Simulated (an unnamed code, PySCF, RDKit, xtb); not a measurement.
# C3H6Au+: a search for the lowest isomer, part 2 of 2

Task: start from the formula C3H6Au+ (charge +1), draw up candidate structures, narrow them down in stages, and characterise the one that lies lowest at 298.15 K.

xtb, the unnamed code and PySCF; isolated molecules. The steps go on from the part before.

## 11. c155a at CCSD(T)/def2-SVP

input.yaml reads:

```yaml
crystal:
  periodic: [false, false, false]
  atoms:
    - {symbol: C, position_ang: [-0.587580, -0.151466, -0.327342]}
    - {symbol: C, position_ang: [0.094742, -0.836020, 0.758050]}
    - {symbol: C, position_ang: [1.388155, -0.360008, 1.219411]}
    - {symbol: Au, position_ang: [-0.722965, -2.388861, 1.593238]}
    - {symbol: H, position_ang: [0.083492, 0.469421, -0.942942]}
    - {symbol: H, position_ang: [-1.252770, 0.557506, 0.224406]}
    - {symbol: H, position_ang: [-1.259438, -0.780334, -0.926283]}
    - {symbol: H, position_ang: [2.095300, -0.990636, 0.626304]}
    - {symbol: H, position_ang: [1.615203, -0.573633, 2.272242]}
    - {symbol: H, position_ang: [1.595079, 0.685377, 0.938080]}
basis:
  gaussian: {orbitals: def2-SVP}
total_charge: 1
correlation: {method: ccsd_t, frozen_orbitals: {Au: 0, C: 1, H: 0}}
```

Launch:

```bash
$ dft run input.yaml --threads 2 --pin off --max-ram 4350MiB --events-out events.jsonl --progress --plain --runs-dir runs
```

The program printed, shortened:

```text
Warning: RAYON_NUM_THREADS=2 ignored (pool sized by the plan → 2); use --threads N
Functional definition: HF
  name "HF"
[...]
1078 factors; integrals over basis functions are off by at most 1.3e-3 eV
[...]
mean field -6843.86954125 eV, -251.5075666995 hartree, gradient 1.9e-6 eV, S^2 0.000000; 0 other end points of the search recorded, 0 dependent functions left out
3 core orbitals not correlated: weight in the atoms' cores, before any rotation towards them, 1.000 or more for the frozen orbitals, at most 0.000 for the correlated occupied ones
reference -6843.86954125 eV, -251.5075666995 hartree; 18, 18 occupied and 83, 83 virtual orbitals, 1078 factors
second order -20.63050403 eV of doubles, -0.00000000 eV of singles
cycle   1  -20.18535449 eV  change    4.5e-1 eV  update   1.5e-1
[...]
cycle  11  -21.07174737 eV  change    2.5e-5 eV  update   2.8e-5
perturbative correction -0.67205870 eV, -0.0246977017 hartree
Total energy: -6865.61334732 eV, -252.3066368340 hartree
```

Wall time 13 s (2 threads of Intel Xeon at 2.70GHz, shared host); peak memory 0.59 GiB.

## 12. Putting it together

Energies in kcal/mol from c340b; G adds the thermal terms to the CCSD(T)/def2-SVP + MP2/def2-TZVPP - MP2/def2-SVP energy.

| label | SMILES | spin | PBE0-D3(BJ)/def2-SVP | HF/def2-SVP | MP2/def2-SVP | CCSD(T)/def2-SVP + MP2/def2-TZVPP - MP2/def2-SVP | G | share at equilibrium | T1 |
| --- | --- | --- | --- | --- | --- | --- | --- | --- | --- |
| c340b | [CH3][CH]1[CH2][Au]1 ‡ | singlet | 0.0 | 0.0 | 0.0 | 0.0 | 0.0 | 100.0 % | 0.019 |
| c314 | [CH2]1[CH2][Au][CH2]1 ‡ | singlet | 17.5 | 38.4 | 13.0 | 13.5 | 14.6 | < 0.1 % | 0.018 |
| c155a | C[C+](C)[Au] | singlet | 17.3 | 22.1 | 23.1 | 21.4 | 19.7 | < 0.1 % | 0.028 |

‡ marks the bonded skeleton alone, with all bonds drawn single: no Lewis structure was assigned that passes a check against the bond lengths.

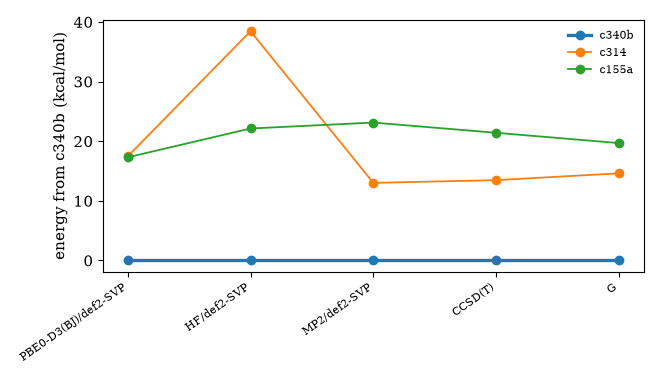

The finalists at each level, measured from c340b.

Lowest found: c340b, `[CH3][CH]1[CH2][Au]1` ‡, a singlet of point group C1. Bond lengths: C1–C2 1.483 Å, C2–C3 1.409 Å, C2–Au4 2.253 Å, C3–Au4 2.128 Å, C1–H5 1.099 Å, C1–H6 1.098 Å, C1–H7 1.107 Å, C2–H8 1.100 Å, C3–H9 1.097 Å, C3–H10 1.097 Å. Some angles: C1–C2–C3 125.0°, C1–C2–Au4 113.8°, C3–C2–Au4 66.5°, C2–C3–Au4 76.1°, C2–Au4–C3 37.4°, C1–C2–H8 116.3°, C3–C2–H8 117.0°, Au4–C2–H8 102.3°, C2–C1–H5 112.1°, C2–C1–H6 113.5°.

```xyz
10

C     0.1899   -0.4812    1.9836
C     0.3747   -1.8101    2.6148
C    -0.1796   -3.0153    2.1389
Au    1.8616   -3.1235    1.5474
H     1.0839    0.1511    2.0824
H    -0.1267   -0.5356    0.9337
H    -0.6050    0.0301    2.5592
H     0.7590   -1.8106    3.6452
H    -0.3129   -3.8630    2.8223
H    -0.7940   -3.0145    1.2296
```

‡ marks the bonded skeleton alone, with all bonds drawn single: no Lewis structure was assigned that passes a check against the bond lengths.

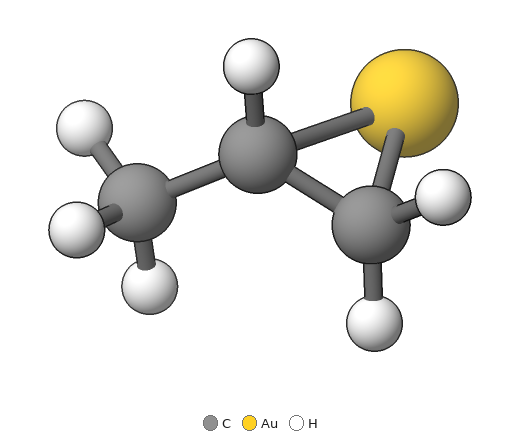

The lowest structure found, seen from a chosen angle (carbon grey, gold amber, hydrogen white).

## 13. Density, orbitals and dipole (PBE0/def2-TZVPD)

input.yaml reads:

```yaml
basis:
  gaussian: {orbitals: def2-TZVPD}
crystal:
  periodic: [false, false, false]
  atoms:
    - {symbol: C, position_ang: [0.189911, -0.481189, 1.983579]}
    - {symbol: C, position_ang: [0.374698, -1.810102, 2.614815]}
    - {symbol: C, position_ang: [-0.179591, -3.015251, 2.138940]}
    - {symbol: Au, position_ang: [1.861641, -3.123543, 1.547380]}
    - {symbol: H, position_ang: [1.083889, 0.151106, 2.082408]}
    - {symbol: H, position_ang: [-0.126703, -0.535604, 0.933706]}
    - {symbol: H, position_ang: [-0.604977, 0.030115, 2.559186]}
    - {symbol: H, position_ang: [0.759021, -1.810596, 3.645244]}
    - {symbol: H, position_ang: [-0.312941, -3.863006, 2.822265]}
    - {symbol: H, position_ang: [-0.793978, -3.014538, 1.229556]}
total_charge: 1
hamiltonian: {xc: pbe0}
output: {forces: true, orbitals: {seedname: orbitals}}
```

Launch:

```bash
$ dft run input.yaml --threads 2 --pin off --max-ram 4350MiB --events-out events.jsonl --progress --plain --runs-dir runs
```

The program printed, shortened:

```text
Warning: RAYON_NUM_THREADS=2 ignored (pool sized by the plan → 2); use --threads N
Functional definition: PBE0
  name "PBE0"
[...]
1239 factors; their error is unknown
[...]
mean field -6891.92790510 eV, -253.2736789958 hartree, gradient 4.9e-5 eV, S^2 0.000000; 0 other end points of the search recorded, 0 dependent functions left out
[...]
reference -6891.92793828 eV, -253.2736802152 hartree; 21, 21 occupied and 187, 187 virtual orbitals, 1239 factors
Total energy: -6891.92793828 eV, -253.2736802152 hartree
Atom 0 at     0.189911    -0.481189     1.983579 Å, force    -0.033922     0.169746    -0.070582 eV/Å
Atom 1 at     0.374698    -1.810102     2.614815 Å, force     0.035610    -0.140084     0.183852 eV/Å
Atom 2 at    -0.179591    -3.015251     2.138940 Å, force    -0.135618    -0.048321    -0.001678 eV/Å
Atom 3 at     1.861641    -3.123543     1.547380 Å, force    -0.070976     0.029859     0.035130 eV/Å
Atom 4 at     1.083889     0.151106     2.082408 Å, force    -0.216648    -0.165574    -0.033456 eV/Å
Atom 5 at    -0.126703    -0.535604     0.933706 Å, force     0.086852     0.002731     0.270990 eV/Å
Atom 6 at    -0.604977     0.030115     2.559186 Å, force     0.172818    -0.113484    -0.128482 eV/Å
Atom 7 at     0.759021    -1.810596     3.645244 Å, force    -0.110410    -0.009735    -0.322044 eV/Å
Atom 8 at    -0.312941    -3.863006     2.822265 Å, force     0.061502     0.266266    -0.213786 eV/Å
Atom 9 at    -0.793978    -3.014538     1.229556 Å, force     0.210793     0.008597     0.280055 eV/Å
Dipole moment:    -0.400786     0.317315     0.203113 e Å
```

It took 6.9 s on 2 threads of Intel Xeon at 2.70GHz, shared host.

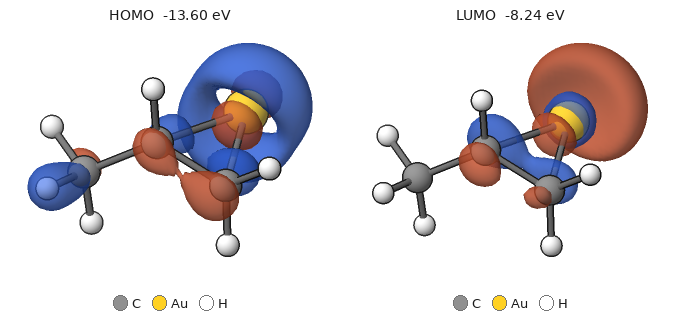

Frontier orbitals of this run, surfaces at ±0.2 Å^-3/2.

## 14. Frequencies after a tight-binding relaxation (GFN2-xTB)

start.xyz reads:

```xyz
10
c340b
C      0.189911    -0.481189     1.983579
C      0.374698    -1.810102     2.614815
C     -0.179591    -3.015251     2.138940
Au     1.861641    -3.123543     1.547380
H      1.083889     0.151106     2.082408
H     -0.126703    -0.535604     0.933706
H     -0.604977     0.030115     2.559186
H      0.759021    -1.810596     3.645244
H     -0.312941    -3.863006     2.822265
H     -0.793978    -3.014538     1.229556
```

Launch:

```bash
$ xtb start.xyz --gfn 2 --ohess tight --chrg 1
```

The program printed, shortened:

```text
* xtb version 6.7.1
[...]
          :  # basis functions                  28          :
[...]
          :  # electrons                        28          :
[...]
          :  Hamiltonian                  GFN2-xTB          :
[...]
          :  net charge                          1          :
          :  unpaired electrons                  0          :
[...]
   *** convergence criteria satisfied after 11 iterations ***
[...]
   *** GEOMETRY OPTIMIZATION CONVERGED AFTER 7 ITERATIONS ***
[...]
   *** convergence criteria satisfied after 3 iterations ***
[...]
         ::                     SUMMARY                     ::
         :::::::::::::::::::::::::::::::::::::::::::::::::::::
         :: total energy             -12.875783826061 Eh    ::
         :: gradient norm              0.000120146194 Eh/a0 ::
         :: HOMO-LUMO gap              4.265504984869 eV    ::
         ::.................................................::
         :: SCC energy               -13.034368366774 Eh    ::
         :: -> isotropic ES            0.118260113093 Eh    ::
         :: -> anisotropic ES         -0.008360066357 Eh    ::
         :: -> anisotropic XC          0.009053786945 Eh    ::
         :: -> dispersion             -0.004573509340 Eh    ::
         :: repulsion energy           0.158584540712 Eh    ::
         :: add. restraining           0.000000000000 Eh    ::
         :: total charge               1.000000000000 e     ::
         :::::::::::::::::::::::::::::::::::::::::::::::::::::
[...]
        14        2.0000           -0.6245021             -16.9936 (HOMO)
        15                         -0.4677476             -12.7281 (LUMO)
[...]
molecular dipole:
                 x           y           z       tot (Debye)
 q only:        1.671      -4.491       3.693
   full:        2.012      -4.655       3.620      15.837
molecular quadrupole (traceless):
[...]
          | TOTAL ENERGY              -12.875783826061 Eh   |
          | TOTAL ENTHALPY            -12.790342892373 Eh   |
          | TOTAL FREE ENERGY         -12.827290346859 Eh   |
          | GRADIENT NORM               0.000120144515 Eh/α |
[...]
```

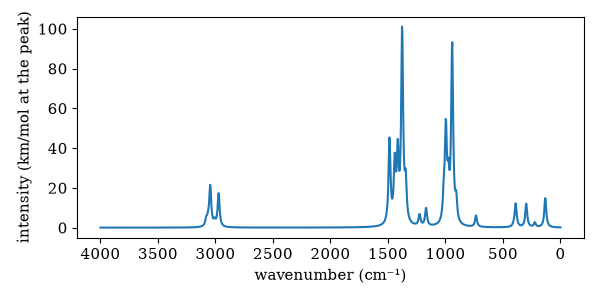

Harmonic infrared spectrum, unscaled, lines broadened by 10 cm⁻¹.

## 15. Electronic excitations (TD-PBE0/def2-SVPD)

An in-house driver calls PySCF's response routines at TD-PBE0/def2-SVPD; it has no typed input.

The program printed:

```text
coarse grid: 39312 points
cycle   1  E = -252.0401515268  dE = -1.024e+01  |g| = 1.899e+00  |ddm| = 1.257e+01
cycle   2  E = -226.5501758247  dE =  2.549e+01  |g| = 5.749e+00  |ddm| = 7.766e+01
cycle   3  E = -252.7362991582  dE = -2.619e+01  |g| = 1.036e+00  |ddm| = 7.779e+01
cycle   4  E = -253.0320286801  dE = -2.957e-01  |g| = 7.087e-01  |ddm| = 3.646e+00
cycle   5  E = -253.1415405193  dE = -1.095e-01  |g| = 1.094e-01  |ddm| = 1.836e+00
cycle   6  E = -253.1441685109  dE = -2.628e-03  |g| = 6.177e-02  |ddm| = 4.467e-01
cycle   7  E = -253.1450678653  dE = -8.994e-04  |g| = 1.267e-02  |ddm| = 2.008e-01
cycle   8  E = -253.1451082594  dE = -4.039e-05  |g| = 5.647e-03  |ddm| = 2.817e-02
cycle   9  E = -253.1451167330  dE = -8.474e-06  |g| = 1.798e-03  |ddm| = 1.351e-02
final grid: 81448 points
cycle  10  E = -253.1451235685  dE =  9.947e-07  |g| = 2.850e-03  |ddm| = 1.231e-02
cycle  11  E = -253.1451205800  dE =  2.989e-06  |g| = 4.547e-03  |ddm| = 1.521e-02
cycle  12  E = -253.1451254223  dE = -4.842e-06  |g| = 2.989e-04  |ddm| = 9.801e-03
cycle  13  E = -253.1451254432  dE = -2.089e-08  |g| = 5.039e-05  |ddm| = 7.782e-04
cycle  14  E = -253.1451254438  dE = -5.933e-10  |g| = 8.185e-06  |ddm| = 1.486e-04
converged SCF energy = -253.1451254438

Static polarisability (au): isotropic 57.983, principal 46.553 54.198 73.197

Singlet excitations
state   eV       nm        f      main configurations
  1   3.9734    312.0   0.05190   H->L 0.92
  2   4.4603    278.0   0.00004   H-1->L 0.97
  3   4.6171    268.5   0.00115   H-2->L 0.97
  4   4.8760    254.3   0.00742   H-3->L 0.86, H-4->L 0.12
  5   5.2912    234.3   0.01238   H-4->L 0.61, H-5->L 0.18
  6   5.7089    217.2   0.09819   H->L+1 0.83
  7   5.9549    208.2   0.03450   H-5->L 0.68, H-4->L 0.14
  8   6.2505    198.4   0.00813   H-1->L+1 0.81, H-6->L 0.13

Triplet excitations (Tamm-Dancoff, eV): 3.1957 4.0891 4.1923
```

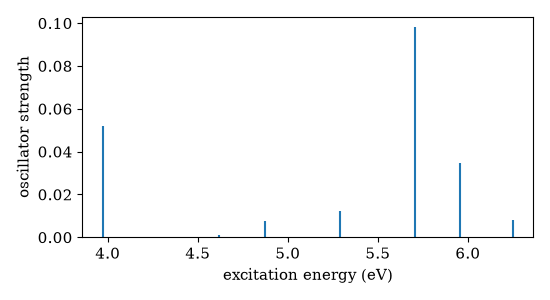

Vertical excitations as sticks.

The roots found:

| excited state | energy (eV) | strength |
| --- | --- | --- |
| 1 | 3.973 | 0.0519 |
| 2 | 4.460 | 0.0000 |
| 3 | 4.617 | 0.0011 |
| 4 | 4.876 | 0.0074 |
| 5 | 5.291 | 0.0124 |
| 6 | 5.709 | 0.0982 |
| 7 | 5.955 | 0.0345 |
| 8 | 6.250 | 0.0081 |

## 16. One electron fewer at the same geometry (PBE0/def2-TZVPD)

input.yaml, as its differences from that of step 13:

```diff
@@ -1,3 +1 @@
-basis:
-  gaussian: {orbitals: def2-TZVPD}
 crystal:
@@ -15,4 +13,10 @@
     - {symbol: H, position_ang: [-0.793978, -3.014538, 1.229556]}
-total_charge: 1
-hamiltonian: {xc: pbe0}
-output: {forces: true, orbitals: {seedname: orbitals}}
+basis:
+  gaussian:
+    orbitals: def2-TZVPD
+total_charge: 2
+magnetization:
+  spin_polarized: true
+  initial_magnetization: 1
+hamiltonian:
+  xc: {name: PBE0}
```

Launch:

```bash
$ dft run input.yaml --threads 2 --pin off --max-ram 4350MiB --events-out events.jsonl --progress --plain --runs-dir runs
```

The program printed:

```text
Warning: RAYON_NUM_THREADS=2 ignored (pool sized by the plan → 2); use --threads N
Functional definition: PBE0
  name "PBE0"
  parameter a = 0.25
  parameter kappa = 0.804
  parameter beta = 0.06672455060314922
  exchange = (1 - a)*pbe_x(kappa = kappa, mu = beta*pi^2/3) + a*exact_x
  correlation = pbe_c(beta = beta)
1239 factors; their error is unknown
mean field evaluation 1: about -6857.5449 eV, gradient 6.5e1 eV
mean field evaluation 2: about -6805.3903 eV, gradient 1.1e2 eV
mean field evaluation 4: about -6875.8230 eV, gradient 9.1e0 eV
mean field evaluation 8: about -6876.1268 eV, gradient 2.8e-1 eV
mean field evaluation 16: about -6876.1372 eV, gradient 2.8e-3 eV
mean field -6876.13719623 eV, -252.6933811482 hartree, gradient 4.8e-5 eV, S^2 0.756088; 2 other end points of the search recorded, 0 dependent functions left out
reference -6876.13723100 eV, -252.6933824262 hartree; 21, 20 occupied and 187, 188 virtual orbitals, 1239 factors
Total energy: -6876.13723100 eV, -252.6933824262 hartree
```

Wall time 12 s (2 threads of Intel Xeon at 2.70GHz, shared host); peak memory 0.61 GiB.

Difference from the parent: 15.79 eV.

## 17. One electron more at the same geometry (PBE0/def2-TZVPD)

input.yaml, as its differences from that of step 16:

```diff
@@ -14,9 +14,6 @@
 basis:
-  gaussian:
-    orbitals: def2-TZVPD
-total_charge: 2
-magnetization:
-  spin_polarized: true
-  initial_magnetization: 1
-hamiltonian:
-  xc: {name: PBE0}
+  gaussian: {orbitals: def2-TZVPD}
+total_charge: 0
+magnetization: {spin_polarized: true, initial_magnetization: 1}
+hamiltonian: {xc: pbe0}
+scf: {lower_state_search: off}
```

Launch:

```bash
$ dft run input.yaml --threads 2 --pin off --max-ram 4350MiB --events-out events.jsonl --progress --plain --runs-dir runs
```

The program printed, shortened:

```text
Warning: RAYON_NUM_THREADS=2 ignored (pool sized by the plan → 2); use --threads N
Functional definition: PBE0
  name "PBE0"
[...]
1239 factors; their error is unknown
[...]
mean field -6898.31822730 eV, -253.5085190052 hartree, gradient 5.5e-6 eV, S^2 0.754578; 0 other end points of the search recorded, 0 dependent functions left out
reference -6898.31826607 eV, -253.5085204300 hartree; 22, 21 occupied and 186, 187 virtual orbitals, 1239 factors
Total energy: -6898.31826607 eV, -253.5085204300 hartree
Checks for a lower state left out: stability, starts, cluster_reference, orbital_swaps, neighbouring_geometries, increment
```

Wall time 7.2 s (2 threads of Intel Xeon at 2.70GHz, shared host).

Parent less the species with the added electron: 6.39 eV.

## 18. The triplet at the same geometry (PBE0/def2-TZVPD)

input.yaml, as its differences from that of step 17:

```diff
@@ -15,5 +15,4 @@
   gaussian: {orbitals: def2-TZVPD}
-total_charge: 0
-magnetization: {spin_polarized: true, initial_magnetization: 1}
-hamiltonian: {xc: pbe0}
-scf: {lower_state_search: off}
+total_charge: 1
+magnetization: {spin_polarized: true, initial_magnetization: 2}
+hamiltonian: {xc: {name: PBE0}}
```

Launch:

```bash
$ dft run input.yaml --threads 2 --pin off --max-ram 4350MiB --events-out events.jsonl --progress --plain --runs-dir runs
```

The program printed:

```text
Warning: RAYON_NUM_THREADS=2 ignored (pool sized by the plan → 2); use --threads N
Functional definition: PBE0
  name "PBE0"
  parameter a = 0.25
  parameter kappa = 0.804
  parameter beta = 0.06672455060314922
  exchange = (1 - a)*pbe_x(kappa = kappa, mu = beta*pi^2/3) + a*exact_x
  correlation = pbe_c(beta = beta)
1239 factors; their error is unknown
mean field evaluation 1: about -6866.6387 eV, gradient 6.5e1 eV
mean field evaluation 2: about -6744.9167 eV, gradient 1.5e2 eV
mean field evaluation 4: about -6886.6226 eV, gradient 2.2e1 eV
mean field evaluation 8: about -6888.7017 eV, gradient 4.5e-1 eV
mean field evaluation 16: about -6888.7171 eV, gradient 8.4e-3 eV
mean field evaluation 32: about -6888.6114 eV, gradient 1.4e0 eV
mean field -6888.71708183 eV, -253.1556834172 hartree, gradient 2.8e-5 eV, S^2 2.004071; 6 other end points of the search recorded, 0 dependent functions left out
reference -6888.71711668 eV, -253.1556846979 hartree; 22, 20 occupied and 186, 188 virtual orbitals, 1239 factors
Total energy: -6888.71711668 eV, -253.1556846979 hartree
```

It took 16 s on 2 threads of Intel Xeon at 2.70GHz, shared host; peak memory 0.61 GiB.

It lies 3.21 eV above the singlet.

## 19. Summary of results

What follows sums up all 2 parts.

```
                                                       quantity                                                                   value
                                         lowest structure found                                     [CH3][CH]1[CH2][Au]1 ‡, singlet, C1
                                                  next finalist             [CH2]1[CH2][Au][CH2]1 ‡, singlet, 14.6 kcal/mol higher in G
                      share at equilibrium, among the finalists                                                                 100.0 %
                                                         funnel  13 starts, 9 minima at GFN2-xTB, 8 screening runs, 3 relaxed, 3 ranked
harmonic wavenumbers, lowest and highest (PBE0-D3(BJ)/def2-SVP)                                                       162 and 3248 cm⁻¹
                            rotational constants, same geometry                                             0.335, 0.0784, 0.06834 cm⁻¹
                                  HOMO energy (PBE0/def2-TZVPD)                                                               -13.60 eV
                                  LUMO energy (PBE0/def2-TZVPD)                                                                -8.24 eV
                                HOMO–LUMO gap (PBE0/def2-TZVPD)                                                                 5.35 eV
                          lowest excitation (TD-PBE0/def2-SVPD)                                                     3.97 eV (f = 0.052)
                   strongest of the states computed, same level                                                     5.71 eV (f = 0.098)
            lowest triplet excitation, same level, Tamm-Dancoff                                                                 3.20 eV
                                     vertical ionisation energy                                                                15.79 eV
                 vertical recombination energy (electron added)                                                                 6.39 eV
                                  vertical triplet less singlet                                                                +3.21 eV
```

`[CH3][CH]1[CH2][Au]1` ‡ comes out lowest. The margin of 14.6 kcal/mol over the next finalist is beyond the usual error of the last level; it says nothing of structures that weren't ranked. PBE0-D3(BJ)/def2-SVP, HF/def2-SVP and MP2/def2-SVP already put its bonding pattern lowest among the structures in one piece. A large T1 diagnostic among the finalists warns that one reference determinant may not suffice. It concerns: the finalist C[C+](C)[Au] (singlet). Spin-orbit coupling, which matters for elements this heavy, is left out. Lowest found is not proven lowest: the search is finite, and each finalist counts with one conformer. Patterns outside the rules of the enumeration were met only by chance.

‡ marks the bonded skeleton alone, with all bonds drawn single: no Lewis structure was assigned that passes a check against the bond lengths.
